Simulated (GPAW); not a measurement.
# Eigenchannels: Nb chain with two Cu atoms in line

The transmission of a Nb chain with two Cu atoms in line is taken apart here into eigenchannels, independent ways through the junction (PBE in GPAW, DZP basis). They are numbered by size at each energy, so that one number can stand for different waves at different energies. The atoms stand where they were built, without relaxation. Both spins are treated alike.

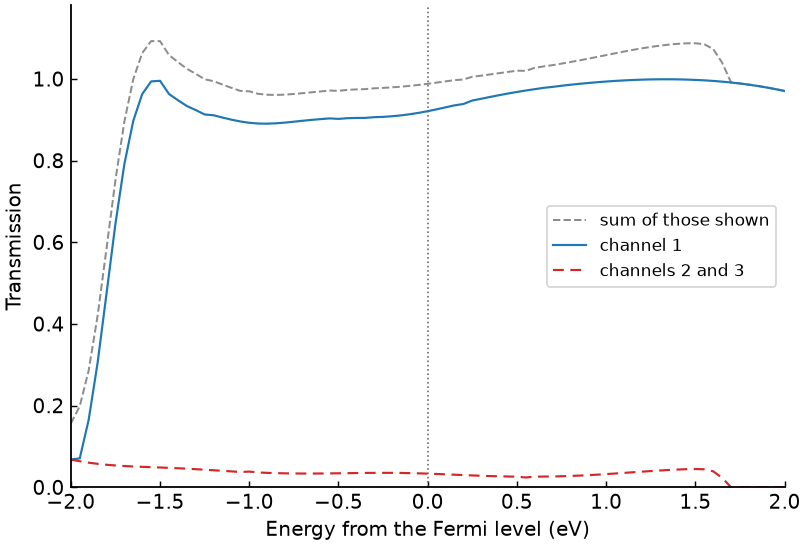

At the Fermi level channel 1, channel 2 and channel 3 pass 0.92, 0.03 and 0.03 of an electron wave for each spin; at low temperature one of them carries about 95 % of the current. The leads are straight, evenly spaced chains, which a free chain of such atoms needn't be.

Unless a measurement is named, the values are calculated.

The run (GPAW, transmission, PBE, LCAO, Nb7Cu, 16 atoms, k-mesh 1×1×2, basis dzp, transverse mesh 1×1) took 3.6 min on 1 thread of Arm Neoverse V2, shared host.
